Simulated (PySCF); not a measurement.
# CBr2ClF (dibromochlorofluoromethane) at 6 levels

Wanted: a comparison of 6 runs (B2PLYP/cc-pVDZ, CAM-B3LYP/cc-pVDZ, PBE0/cc-pVDZ, wB97M-V/cc-pVDZ, SCS-MP2/cc-pVDZ, CCSD(T)/cc-pVDZ) of CBr2ClF (dibromochlorofluoromethane). The job is set up through a Python script.

The results are computed with PySCF 2.14.0.

8 further runs of the same task are left out: 7 that didn't finish, 1 set aside as unsound or not needed.

## Step 1: The system as given

The species is CBr2ClF (5 atoms), meant as a singlet with charge 0. As SMILES, `FC(Cl)(Br)Br`. The C2–Br4 distance was set to 4.260 Å, away from the relaxed value. At this shape a bond of the SMILES string is far longer than usual.

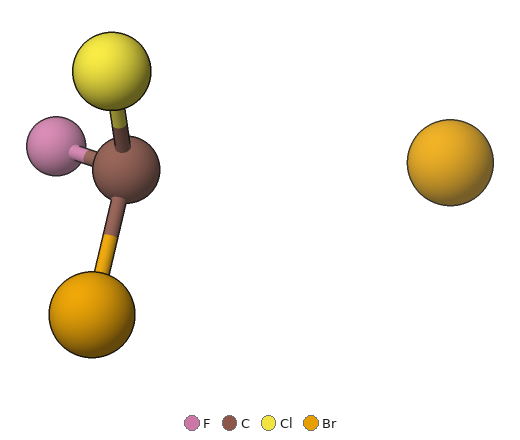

Viewed from a chosen angle; fluorine pink, carbon brown, chlorine yellow, bromine amber.

## Step 2: A single-point energy at B2PLYP/cc-pVDZ (run 1)

File job.py:

```python
from pyscf import gto, dft, mp

system = gto.Mole()
system.atom = '''
F    2.247323   0.262803   2.110045
C    1.102623   0.903903   1.885145
Cl   0.084523   0.759303   3.304045
Br  -0.781900  -0.877000  -1.494500
Br   1.509123   2.762903   1.527545
'''
system.max_memory = 1860
system.charge = 0
system.verbose = 3
system.basis = 'cc-pvdz'
system.build()

myscf = dft.RKS(system, xc='0.53*HF + 0.47*B88, 0.73*LYP')
myscf.conv_tol = 1e-10
myscf.grids.level = 5
myscf.kernel()
if not myscf.converged:
    myscf = myscf.newton().run(myscf.mo_coeff, myscf.mo_occ)

pt = mp.MP2(myscf, frozen=25).run()
e_tot = myscf.e_tot + 0.27 * pt.e_corr
print('PT2 part  %.8f' % (0.27 * pt.e_corr))
print(f'total energy: {e_tot:.8f} hartree')
```

Run with:

```
$ OMP_NUM_THREADS=1 python job.py
```

What it wrote:

```text
converged SCF energy = -5744.87795922374
E(RMP2) = -5745.90884186431  E_corr = -1.03088264056776
E(SCS-RMP2) = -5745.88644029482  E_corr = -1.008481071086
PT2 part  -0.27833831
total energy: -5745.15629754 hartree
```

It took 86 s on 1 thread of Intel Xeon at 2.70GHz, shared host; peak memory 0.55 GiB.

## Step 3: A single-point energy at CAM-B3LYP/cc-pVDZ (run 2)

File start.xyz:

```xyz
5
CBr2ClF
F      2.247323     0.262803     2.110045
C      1.102623     0.903903     1.885145
Cl     0.084523     0.759303     3.304045
Br    -0.781900    -0.877000    -1.494500
Br     1.509123     2.762903     1.527545
```

File job.py:

```python
from pyscf import gto, dft

mol = gto.M(
    atom='start.xyz',
    max_memory=1860,
    basis='cc-pvdz',
    spin=0,
    verbose=3,
    charge=0,
)

mf = dft.RKS(mol, xc='cam-b3lyp')
mf.conv_tol = 1e-10
mf.grids.level = 5
mf.kernel()
if not mf.converged:
    mf = mf.newton().run(mf.mo_coeff, mf.mo_occ)

e_final = mf.e_tot
print('E(%s) = %.9f' % ('CAM-B3LYP', e_final))
```

Run with:

```
$ OMP_NUM_THREADS=1 python job.py
```

What it wrote:

```text
converged SCF energy = -5746.4491333638
E(CAM-B3LYP) = -5746.449133364
```

It took 2.8 min on 1 thread of Intel Xeon at 2.70GHz, shared host; peak memory 0.56 GiB.

Runs 3 to 5 aren't shown in full; the table further down has their settings and results.

## Step 4: A single-point energy at CCSD(T)/cc-pVDZ (run 6)

File calc.py:

```python
from pyscf import gto, cc

molecule = gto.M(
    atom='''
F      2.247323     0.262803     2.110045
C      1.102623     0.903903     1.885145
Cl     0.084523     0.759303     3.304045
Br    -0.781900    -0.877000    -1.494500
Br     1.509123     2.762903     1.527545
''',
    spin=0,
    max_memory=1860,
    verbose=3,
    basis='cc-pvdz',
)

mf = molecule.RHF()
mf.conv_tol = 1e-10
mf.kernel()
if not mf.converged:
    mf = mf.newton().run(mf.mo_coeff, mf.mo_occ)

mycc = cc.CCSD(mf, frozen=25)
mycc.kernel()
e_t = mycc.ccsd_t()
e_tot = mycc.e_tot + e_t
print('E(%s) = %.9f' % ('CCSD(T)', e_tot))
```

Run with:

```
$ OMP_NUM_THREADS=1 python calc.py
```

What it wrote:

```text
converged SCF energy = -5741.34758323359
E(CCSD) = -5742.15994821818  E_corr = -0.8123649845861463
CCSD(T) correction = -0.0806457447913245
E(CCSD(T)) = -5742.240593963
```

Run time: 1.7 min. Hardware: 1 thread of Intel Xeon at 2.70GHz, shared host; peak memory 0.56 GiB.

## Step 5: All runs side by side

```
run              level  frozen core orbitals  nlc grid   energy (Eh)  dipole moment (D) of the reference  HOMO energy (eV)  LUMO energy (eV)  wall time
  1     B2PLYP/cc-pVDZ                    25         –  -5745.156298                                6.31             -7.65             -5.46       86 s
  2  CAM-B3LYP/cc-pVDZ                     –         –  -5746.449133                                6.28             -8.03             -5.46    2.8 min
  3       PBE0/cc-pVDZ                     –         –  -5745.366228                                5.87             -7.28             -6.18       91 s
  4    wB97M-V/cc-pVDZ                     –         1  -5745.879461                                6.81             -8.55             -4.76    3.2 min
  5    SCS-MP2/cc-pVDZ                    25         –  -5742.112460                                8.52             -8.22             -4.21      4.8 s
  6    CCSD(T)/cc-pVDZ                    25         –  -5742.240594                                8.52             -8.22             -4.21    1.7 min
```

## Step 6: Summary of results

```
                                           quantity           value
                                run 6: total energy  -5742.24059 Eh
        run 6: dipole moment (Hartree–Fock density)          8.52 D
         run 6: HOMO energy (Hartree–Fock orbitals)        -8.22 eV
         run 6: LUMO energy (Hartree–Fock orbitals)        -4.21 eV
       run 6: HOMO–LUMO gap (Hartree–Fock orbitals)         4.01 eV
run 6: correlation energy (25 core orbitals frozen)      -893.0 mEh
                              run 6: (T) correction      -80.65 mEh
                               run 6: T1 diagnostic           0.045
```

In words: Over runs 1, 2, 3, 4 the dipole moment (its size) runs from 5.87 D (PBE0/cc-pVDZ) to 6.81 D (wB97M-V/cc-pVDZ). Over runs 1, 2, 3, 4 the HOMO–LUMO gap runs from 1.10 eV (PBE0/cc-pVDZ) to 3.79 eV (wB97M-V/cc-pVDZ). Totals of different functionals can't be ranked against each other. In run 6 the T1 diagnostic is large, so a single reference may not serve. In runs 1, 2, 3, 4, 5, 6 a closed-shell determinant meets a far-stretched bond, which it describes badly. All runs together took 11 min, the longest 3.2 min.
